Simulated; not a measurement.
# 2H-MoS2 on TaC(111): work function and capacitance, part 2 of 6

Wanted: Δφ, ε and EOT of 2H-MoS2 on TaC(111).

Plane-wave DFT, PBE-D3(BJ), built-in PAW (set soft_1); PAW set soft_1 (the session's first sound run).

So far: Starting point; The bare metal.

## Step 2: The bare metal (continued)

Running mean over 2.558 and then 6.263 Å of the planar mean; the ramp of the sawtooth is left out. Electron's electrostatic potential energy less the Fermi level against z:

| z (Å) | electron's electrostatic potential energy less the Fermi level (eV) |
| --- | --- |
| 3 | 4.73 |
| 4 | 4.58 |
| 5 | 3.61 |
| 6 | 1.62 |
| 7 | -0.884 |
| 8 | -3.48 |
| 9 | -6.09 |
| 10 | -8.58 |
| 11 | -10.5 |
| 12 | -11.4 |
| 13 | -11.7 |
| 14 | -11.4 |
| 15 | -10.1 |
| 16 | -7.88 |
| 17 | -5.34 |
| 18 | -2.72 |
| 19 | -0.00922 |
| 20 | 2.44 |
| 21 | 4.08 |
| 22 | 4.62 |

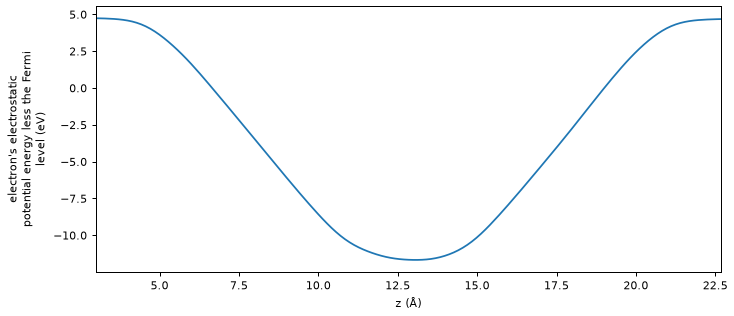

Electron's electrostatic potential energy less the Fermi level, plotted against z.

The relaxation took 4 steps and lowered the energy by 0.15 eV; the largest force on the free atoms ends at 0.0047 eV/Å.

The work function of the upper face is 4.69 eV.

## Step 3: Film on the metal, relaxed, 10 atoms, units 1

System of this step: 1 unit of 2H-MoS2 on TaC(111). The cell holds 10 atoms: 4 Ta, 3 C, 2 S and 1 Mo. Cell: a = 3.180 Å, b = 3.180 Å, c = 32.036 Å, α = 90.0°, β = 90.0°, γ = 120.0°. Regions: metal, 7 atoms (4 Ta and 3 C); film, 3 atoms (2 S and 1 Mo). Vacuum lies along c.

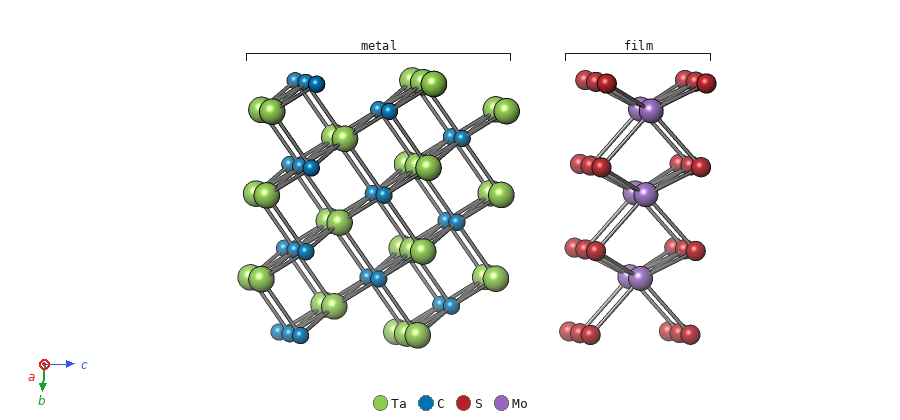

The cell of this step (tantalum green, carbon blue, sulfur red, molybdenum purple). Bonds to atoms that aren't drawn are left out. 2×3×1 cells are drawn. Some periodic images of atoms are drawn too.

The structure is relaxed first, because levels and dipoles at a surface follow the positions of the outer atoms.

File input.yaml:

```yaml
crystal:
  lattice:
    - [3.18, 0.0, 0.0]
    - [-1.59, 2.753960784, 0.0]
    - [0.0, 0.0, 32.0363836415]
  atoms:
    - { symbol: Ta, position: [0.66666667, 0.33333333, 0.2809305851] }
    - { symbol: C, position: [0.0, 0.0, 0.3208528288] }
    - { symbol: Ta, position: [0.33333333, 0.66666667, 0.3607750726] }
    - { symbol: C, position: [0.66666667, 0.33333333, 0.4006973164] }
    - { symbol: Ta, position: [0.0, 0.0, 0.4406195602] }
    - { symbol: C, position: [0.33333333, 0.66666667, 0.4805418039] }
    - { symbol: Ta, position: [0.66666667, 0.33333333, 0.5204640477] }
    - { symbol: S, position: [3.3e-09, 0.9999999967, 0.617229027] }
    - { symbol: Mo, position: [0.6666666733, 0.3333333267, 0.668149221] }
    - { symbol: S, position: [3.3e-09, 0.9999999967, 0.7190694149] }
kpoints:
  mp_grid: { grid: [12, 12, 1] }
hamiltonian:
  xc: pbe
  dispersion: d3bj
  pseudopotentials: { kind: paw, paw: { folder: soft_1 } }
scf:
  occupations: { method: fermi_dirac, width: 0.1 }
  convergence: { dr2_threshold: 1.0e-09 }
efield:
  axis: 3
  dipole_correction: true
  ramp_position: 0.97
  ramp_width: 0.06
relax:
  f_tol: 0.01
  max_steps: 90
  constraints: [{ sites: [0, 1, 2] }]
output:
  write_potential: true
  write_density: true
  volumetric_format: npy
```

Started as:

```sh
$ dft run input.yaml --threads 4 --pin off --max-ram 8192MiB --backend cpu --events-out ev --progress --plain --runs-dir out
```

Numbers of over 12 decimals in the logs are rounded to 6 here.

What it wrote:

```text
[...]
Crystal: 10 atoms, lattice volume = 280.562 Å³
Basis set: ecut = 420 eV, 5519 PW (Γ), exchange–correlation on 48×48×432 points (8 copies of the dense FFT grid, shifted against one another)
Bands: 55, of which v1, the nominal top of the filled ones, is band 45 counted from 1 (44 counted from 0)
Symmetry: 6 space group operations
[...]
k-points: 19 of 144 (time reversal used)
[...]
SCF iter   1: F=—  HF=-47263.365958 eV  |F-HF|=—  |Δ(HF+E_count)|=         —  Δρ=8.88e-2  dr2=9.01e1  ethr=3.10e-3  p=-0.000 e·Å  D=-1.13e-8 V/Å  ΔV_dip=0.00 eV  dr2_dipole=7.34e0  V_vac-E_F(+/−)=6.37/6.37 eV  ⟨swp⟩=8.8  Hψ=5388  notcnv=0
[...]
SCF iter  15: F=-47253.814157 eV  HF=-47253.814157 eV  |F-HF|=1.96e-10  |Δ(HF+E_count)|=   3.28e-9  Δρ=2.23e-7  dr2=3.93e-10  ethr=1.11e-12  p=-0.003 e·Å  D=-1.88e-3 V/Å  ΔV_dip=0.06 eV  dr2_dipole=5.38e-11  V_vac-E_F(+/−)=4.81/4.75 eV  ⟨swp⟩=9.3  Hψ=6734  notcnv=0
SCF 1 converged in 15 iterations: F = -47253.814157 eV  dr2 = 3.93e-10
[...]
relax step   1: F+E_penalty+E_count = -47253.81415703 eV  Δ(F+E_penalty+E_count) = +0.000e0 eV  max|allowed force component| = 1.578e0 eV/Å  Δτ_max = 0.0000 Å  (15 SCF iters, accepted)
[...]
SCF iter  12: F=-47253.980978 eV  HF=-47253.980978 eV  |F-HF|=1.38e-10  |Δ(HF+E_count)|=   3.17e-9  Δρ=3.30e-7  dr2=6.11e-10  ethr=1.11e-12  p=0.003 e·Å  D=1.71e-3 V/Å  ΔV_dip=-0.05 eV  dr2_dipole=8.46e-11  V_vac-E_F(+/−)=4.70/4.75 eV  ⟨swp⟩=9.8  Hψ=7171  notcnv=0
SCF 2 converged in 12 iterations: F = -47253.980978 eV  dr2 = 6.11e-10
relax step   2: F+E_penalty+E_count = -47253.98097756 eV  Δ(F+E_penalty+E_count) = -1.668e-1 eV  max|allowed force component| = 1.375e0 eV/Å  Δτ_max = 0.1937 Å  (12 SCF iters, accepted)
[...]
SCF iter  12: F=-47254.108956 eV  HF=-47254.108956 eV  |F-HF|=0.00e0  |Δ(HF+E_count)|=   1.80e-9  Δρ=2.63e-7  dr2=4.71e-10  ethr=1.11e-12  p=0.002 e·Å  D=1.46e-3 V/Å  ΔV_dip=-0.05 eV  dr2_dipole=3.28e-11  V_vac-E_F(+/−)=4.70/4.75 eV  ⟨swp⟩=9.2  Hψ=6796  notcnv=0
SCF 3 converged in 12 iterations: F = -47254.108956 eV  dr2 = 4.71e-10
relax step   3: F+E_penalty+E_count = -47254.10895570 eV  Δ(F+E_penalty+E_count) = -1.280e-1 eV  max|allowed force component| = 3.346e-1 eV/Å  Δτ_max = 0.1954 Å  (12 SCF iters, accepted)
[... from here on, the SCF cycles and remarks between the steps are left out ...]
relax step   4: F+E_penalty+E_count = -47254.19573958 eV  Δ(F+E_penalty+E_count) = -8.678e-2 eV  max|allowed force component| = 3.960e-1 eV/Å  Δτ_max = 0.1905 Å  (10 SCF iters, accepted)
relax step   5: F+E_penalty+E_count = -47254.31448244 eV  Δ(F+E_penalty+E_count) = -1.187e-1 eV  max|allowed force component| = 5.430e-1 eV/Å  Δτ_max = 0.1950 Å  (10 SCF iters, accepted)
relax step   6: F+E_penalty+E_count = -47254.46444522 eV  Δ(F+E_penalty+E_count) = -1.500e-1 eV  max|allowed force component| = 6.814e-1 eV/Å  Δτ_max = 0.1927 Å  (10 SCF iters, accepted)
relax step   7: F+E_penalty+E_count = -47254.64219985 eV  Δ(F+E_penalty+E_count) = -1.778e-1 eV  max|allowed force component| = 6.892e-1 eV/Å  Δτ_max = 0.1980 Å  (11 SCF iters, accepted)
relax step   8: F+E_penalty+E_count = -47254.78883323 eV  Δ(F+E_penalty+E_count) = -1.466e-1 eV  max|allowed force component| = 5.525e-1 eV/Å  Δτ_max = 0.1988 Å  (10 SCF iters, accepted)
relax step   9: F+E_penalty+E_count = -47254.85368624 eV  Δ(F+E_penalty+E_count) = -6.485e-2 eV  max|allowed force component| = 3.156e-1 eV/Å  Δτ_max = 0.1900 Å  (10 SCF iters, accepted)
relax step  10: F+E_penalty+E_count = -47254.85718127 eV  Δ(F+E_penalty+E_count) = -3.495e-3 eV  max|allowed force component| = 1.010e-1 eV/Å  Δτ_max = 0.0351 Å  (9 SCF iters, accepted)
relax step  11: F+E_penalty+E_count = -47254.85766326 eV  Δ(F+E_penalty+E_count) = -4.820e-4 eV  max|allowed force component| = 1.046e-2 eV/Å  Δτ_max = 0.0065 Å  (7 SCF iters, accepted)
SCF iter   1: F=—  HF=-47254.857676 eV  |F-HF|=—  |Δ(HF+E_count)|=         —  Δρ=4.04e-5  dr2=1.72e-5  ethr=5.69e-7  p=0.002 e·Å  D=9.93e-4 V/Å  ΔV_dip=-0.03 eV  dr2_dipole=8.26e-7  V_vac-E_F(+/−)=4.72/4.75 eV  ⟨swp⟩=2.0  Hψ=1471  notcnv=0
[...]
SCF iter   6: F=-47254.857670 eV  HF=-47254.857670 eV  |F-HF|=2.47e-10  |Δ(HF+E_count)|=   2.73e-9  Δρ=1.45e-7  dr2=1.05e-10  ethr=1.11e-12  p=0.002 e·Å  D=1.01e-3 V/Å  ΔV_dip=-0.03 eV  dr2_dipole=2.21e-11  V_vac-E_F(+/−)=4.72/4.75 eV  ⟨swp⟩=9.5  Hψ=7091  notcnv=0
SCF 12 converged in 6 iterations: F = -47254.857670 eV  dr2 = 1.05e-10
relax step  12: F+E_penalty+E_count = -47254.85766974 eV  Δ(F+E_penalty+E_count) = -6.479e-6 eV  max|allowed force component| = 1.395e-3 eV/Å  Δτ_max = 0.0007 Å  (6 SCF iters, accepted)
NSCF: frozen V_eff on 19 k-points
[...]
SCF converged after 6 iterations
Free energy (F): -47254.857670 eV
[...]
Internal energy: -47254.711191 eV  (E = F + TS)
E sigma→0 (E₀):  -47254.784431 eV
Entropy (-TS):   -0.146478 eV (-14.648 meV/atom)
Fermi energy:    5.848044 eV
Dipole field:    D = 0.001004 V/Å  (p = 0.001557 e·Å, saw-weighted, corrected)
Work function:   Φ+ = 4.7226 eV   Φ− = 4.7547 eV
[...]
--- Forces (eV/Å), atoms counted from 1 ---
  atom   1  Ta     0.00000000     0.00000000     2.04270487
  atom   2  C     -0.00000000    -0.00000000    -1.15068492
  atom   3  Ta    -0.00000000    -0.00000000    -0.89227323
  atom   4  C      0.00000000    -0.00000000     0.00092533
  atom   5  Ta     0.00000000     0.00000000     0.00024057
  atom   6  C      0.00000000     0.00000000     0.00026199
  atom   7  Ta     0.00000000    -0.00000000    -0.00139503
  atom   8  S      0.00000000     0.00000000     0.00003239
  atom   9  Mo    -0.00000000     0.00000000    -0.00011156
  atom  10  S      0.00000000     0.00000000     0.00030160
  max |Σ_I F_I| component: 2.00e-6 eV/Å
--- Band table (eV; the first three rows and the last of 19) ---
  k-point 0: bands = [... 41 lower, 4.6772, 4.6772, 4.7679, 5.2816, 5.6728, 5.6728, 5.8620, 5.8620, ... 6 higher]
  k-point 1: bands = [... 41 lower, 4.3256, 4.7557, 4.8156, 5.3184, 5.4360, 5.6059, 6.0632, 6.1916, ... 6 higher]
  k-point 2: bands = [... 41 lower, 4.0652, 4.7188, 5.0196, 5.1173, 5.6439, 5.8147, 5.9850, 6.4692, ... 6 higher]
  k-point 18: bands = [... 41 lower, 5.1515, 5.3676, 5.4859, 5.6997, 6.1708, 6.5947, 7.1626, 7.2515, ... 6 higher]
--- Relaxed structure (12 steps of the walk, 12 accepted, 0 SCFs on fresh bases) ---
  F+E_penalty+E_count = -47254.85766974 eV   max|allowed force component| = 1.395e-3 eV/Å
  atoms:
    - { symbol: Ta, position: [0.666667, 0.333333, 0.280931] }
    - { symbol: C, position: [1.5103809062346412e-17, 1.4802973606523377e-17, 0.320853] }
    - { symbol: Ta, position: [0.333333, 0.666667, 0.360775] }
    - { symbol: C, position: [0.666667, 0.333333, 0.401431] }
    - { symbol: Ta, position: [1.580348382870729e-17, 1.480297360652573e-17, 0.442496] }
    - { symbol: C, position: [0.333333, 0.666667, 0.481038] }
    - { symbol: Ta, position: [0.666667, 0.333333, 0.517979] }
    - { symbol: S, position: [0.0, 1.0, 0.573894] }
    - { symbol: Mo, position: [0.666667, 0.333333, 0.625778] }
    - { symbol: S, position: [0.0, 1.0, 0.674050] }
```

The job ended after 67 s (4 threads of Intel Xeon Platinum 8488C (Sapphire Rapids), shared host; peak memory 0.84 GiB).

Step by step:

| step | energy less that of the first step (eV) | largest force component (eV/Å) |
| --- | --- | --- |
| 1 | 0.0000 | 1.5784 |
| 2 | -0.1668 | 1.3753 |
| 3 | -0.2948 | 0.3346 |
| 4 | -0.3816 | 0.3960 |
| 5 | -0.5003 | 0.5430 |
| 6 | -0.6503 | 0.6814 |
| 7 | -0.8280 | 0.6892 |
| 8 | -0.9747 | 0.5525 |
| 9 | -1.0395 | 0.3156 |
| 10 | -1.0430 | 0.1010 |
| 11 | -1.0435 | 0.0105 |
| 12 | -1.0435 | 0.0014 |

Forces are held to the 6 operations that the run works with; a distortion that breaks them can't arise in this run.

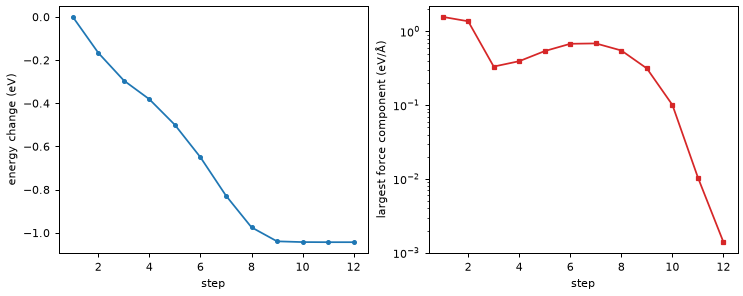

Energy and largest force along the relaxation.

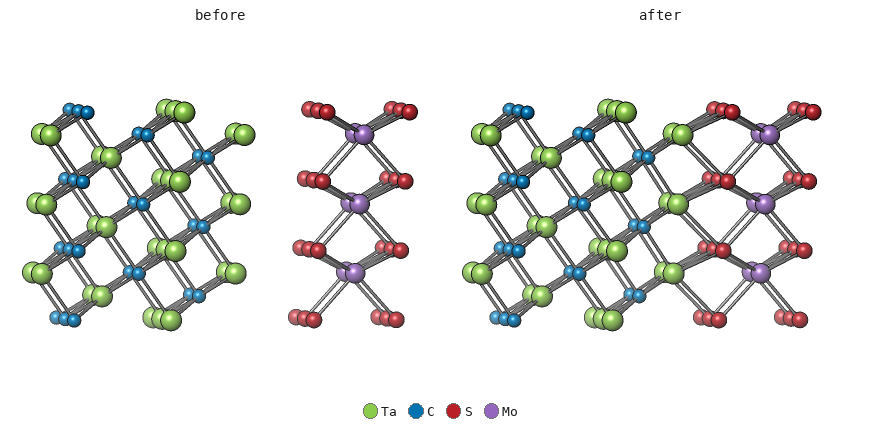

Before and after, at one scale. Bonds to atoms that aren't drawn are left out.

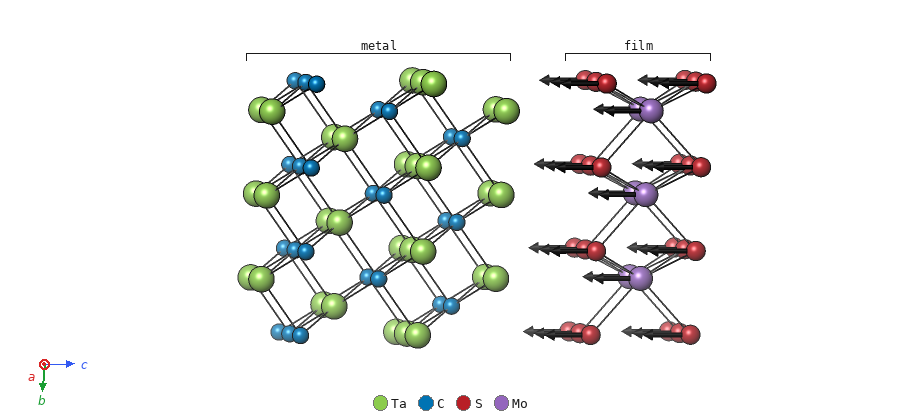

Displacements in the relaxation, scaled; the longest in the cell stands for 1.44 Å. Bonds to atoms that aren't drawn are left out. 2×3×1 cells are drawn. Some periodic images of atoms are drawn too.

The atoms that moved most (Å):

| atom | dx | dy | dz | length |
| --- | --- | --- | --- | --- |
| S10 | 0.000 | 0.000 | -1.442 | 1.442 |
| S8 | 0.000 | 0.000 | -1.388 | 1.388 |
| Mo9 | 0.000 | 0.000 | -1.357 | 1.357 |
| Ta7 | 0.000 | 0.000 | -0.080 | 0.080 |
| Ta5 | 0.000 | 0.000 | 0.060 | 0.060 |
| C4 | 0.000 | 0.000 | 0.023 | 0.023 |
| C6 | 0.000 | 0.000 | 0.016 | 0.016 |

Final coordinates:

```cif
data_structure
_symmetry_space_group_name_H-M 'P 1'
_symmetry_Int_Tables_number 1
_cell_length_a 3.1800
_cell_length_b 3.1800
_cell_length_c 32.0364
_cell_angle_alpha 90.000
_cell_angle_beta 90.000
_cell_angle_gamma 120.000
_cell_volume 280.56
loop_
_atom_site_label
_atom_site_type_symbol
_atom_site_fract_x
_atom_site_fract_y
_atom_site_fract_z
_atom_site_occupancy
Ta1 Ta 0.66667 0.33333 0.28093 1
C2 C 0.00000 0.00000 0.32085 1
Ta3 Ta 0.33333 0.66667 0.36078 1
C4 C 0.66667 0.33333 0.40143 1
Ta5 Ta 0.00000 0.00000 0.44250 1
C6 C 0.33333 0.66667 0.48104 1
Ta7 Ta 0.66667 0.33333 0.51798 1
S8 S 0.00000 0.00000 0.57389 1
Mo9 Mo 0.66667 0.33333 0.62578 1
S10 S 0.00000 0.00000 0.67405 1
```

Numbers from this step:

* energy at zero smearing: -47254.7844 eV
* work function, upper face: 4.723 eV
* work function, lower face: 4.755 eV
* dipole along the normal: 0.001557 e·Å
* step between the vacuum levels: -0.03216 eV

Running mean over 2.558 and then 6.263 Å of the planar mean; the ramp of the sawtooth is left out. Electron's electrostatic potential energy less the Fermi level against z:

| z (Å) | electron's electrostatic potential energy less the Fermi level (eV) |
| --- | --- |
| 4 | 4.57 |
| 6 | 1.61 |
| 8 | -3.51 |
| 10 | -8.62 |
| 12 | -11.6 |
| 14 | -12.0 |
| 16 | -11.5 |
| 18 | -11.5 |
| 20 | -8.65 |
| 22 | -3.98 |
| 24 | 1.34 |
| 26 | 4.45 |
| 28 | 4.72 |

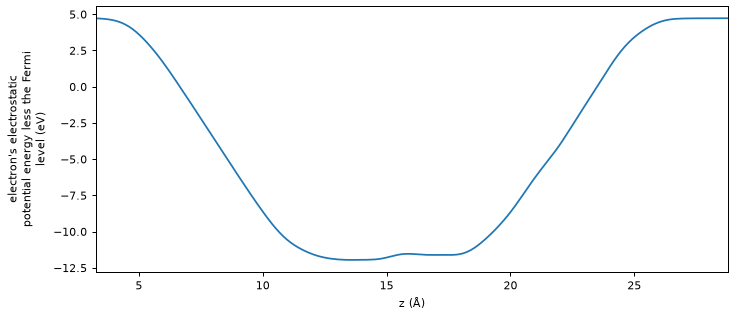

Electron's electrostatic potential energy less the Fermi level, plotted against z.

The relaxation took 12 steps and lowered the energy by 1.0 eV; the largest force on the free atoms ends at 0.0014 eV/Å.

The work function is now 4.72 eV, +0.03 eV from the bare metal.

## Step 4: Single point, 10 atoms, units 1, field 0.1 V/Å

A sawtooth potential applies the field, turning back in the middle of the vacuum. With the dipole correction the typed value is the field outside the slab. The induced dipole is small, so the SCF threshold is tight.

File input.yaml:

```yaml
crystal:
  lattice:
    - [3.18, 0.0, 0.0]
    - [-1.59, 2.753960784, 0.0]
    - [0.0, 0.0, 32.0363836415]
  atoms:
    - { symbol: Ta, position: [0.6666666667, 0.3333333333, 0.2809305851] }
    - { symbol: C, position: [0.0, 0.0, 0.3208528288] }
    - { symbol: Ta, position: [0.3333333333, 0.6666666667, 0.3607750726] }
    - { symbol: C, position: [0.6666666667, 0.3333333333, 0.4014306543] }
    - { symbol: Ta, position: [0.0, 0.0, 0.442496243] }
    - { symbol: C, position: [0.3333333333, 0.6666666667, 0.4810377596] }
    - { symbol: Ta, position: [0.6666666667, 0.3333333333, 0.5179785251] }
    - { symbol: S, position: [0.0, 1.0, 0.5738944077] }
    - { symbol: Mo, position: [0.6666666667, 0.3333333333, 0.6257779154] }
    - { symbol: S, position: [0.0, 1.0, 0.6740503854] }
kpoints:
  mp_grid: { grid: [12, 12, 1] }
hamiltonian:
  xc: pbe
  dispersion: d3bj
  pseudopotentials: { kind: paw, paw: { folder: soft_1 } }
scf:
  occupations: { method: fermi_dirac, width: 0.1 }
  convergence: { dr2_threshold: 1.0e-10 }
efield:
  axis: 3
  dipole_correction: true
  ramp_position: 0.916
  ramp_width: 0.1028
  amplitude: 0.1
output:
  write_potential: true
  write_density: true
  volumetric_format: npy
```

What it wrote:

```text
[...]
Crystal: 10 atoms, lattice volume = 280.562 Å³
Basis set: ecut = 420 eV, 5519 PW (Γ)
Bands: 55, of which v1, the nominal top of the filled ones, is band 45 counted from 1 (44 counted from 0)
Symmetry: 6 space group operations
[...]
k-points: 19 of 144 (time reversal used)
[...]
SCF iter   1: F=—  HF=-47264.727501 eV  |F-HF|=—  |Δ(HF+E_count)|=         —  Δρ=9.02e-2  dr2=1.18e2  ethr=3.10e-3  p=0.075 e·Å  D=4.81e-2 V/Å  ΔV_dip=-1.54 eV  dr2_dipole=1.38e1  V_vac-E_F(+/−)=6.93/5.67 eV  ⟨swp⟩=9.1  Hψ=5630  notcnv=0
[...]
SCF iter  15: F=-47254.861676 eV  HF=-47254.861676 eV  |F-HF|=2.18e-11  |Δ(HF+E_count)|=  3.64e-11  Δρ=6.49e-8  dr2=2.53e-11  ethr=1.00e-12  p=0.077 e·Å  D=4.99e-2 V/Å  ΔV_dip=-1.60 eV  dr2_dipole=1.16e-13  V_vac-E_F(+/−)=5.33/4.12 eV  ⟨swp⟩=6.7  Hψ=3277  notcnv=0
SCF 1 converged in 15 iterations: F = -47254.861676 eV  dr2 = 2.53e-11
[...]
SCF converged after 15 iterations
Free energy (F): -47254.861676 eV
[...]
Internal energy: -47254.715469 eV  (E = F + TS)
E sigma→0 (E₀):  -47254.788572 eV
Entropy (-TS):   -0.146207 eV (-14.621 meV/atom)
Fermi energy:    5.835390 eV
Dipole field:    D = 0.049868 V/Å  (p = 0.077320 e·Å, saw-weighted, corrected)
Work function:   not extracted (applied field tilts the vacuum); planar V_es + V_field profile in the machine report
[...]
--- Band table (eV; the first three rows and the last of 19) ---
  k-point 0: bands = [... 41 lower, 4.6644, 4.6644, 4.7554, 5.2531, 5.6610, 5.6610, 5.8493, 5.8493, ... 6 higher]
  k-point 1: bands = [... 41 lower, 4.3140, 4.7432, 4.7990, 5.3015, 5.4193, 5.5938, 6.0483, 6.1793, ... 6 higher]
  k-point 2: bands = [... 41 lower, 4.0624, 4.7012, 5.0075, 5.1033, 5.6320, 5.8023, 5.9689, 6.4528, ... 6 higher]
  k-point 18: bands = [... 41 lower, 5.1385, 5.3579, 5.4728, 5.6877, 6.1601, 6.5821, 7.1508, 7.2397, ... 6 higher]
```

Run time: 10 s. Hardware: 4 threads; peak memory 0.85 GiB; 39 s of CPU time.

In the SCF lines HF is the Harris–Foulkes energy and dr2 the Hartree energy of the density residual, in eV; the loop may stop once dr2 is under the threshold and the program's other checks hold. Hψ counts applications of the Hamiltonian.

This step gave:

```yaml
energy_at_zero_smearing: -47254.7886 eV
dipole_along_the_normal: 0.07732 e·Å
```

The dipole is 0.0773 e·Å.

(Part 2 of 6 ends here.)

[Logs are printed without paths, hosts, clocks, repeated set-up lines and the standing remarks that a program may print on its own settings, such as how far it seeks lower states.]

[Hosts, paths, dates, database ids (printed as entryN), source tags and the programs' standing remarks are cut or masked in the printed files.]

[Maps of the electrostatic potential energy from the program leave out the sawtooth potential of an applied field or a dipole correction, so their vacuum need not be flat; planar profiles and work functions include it.]
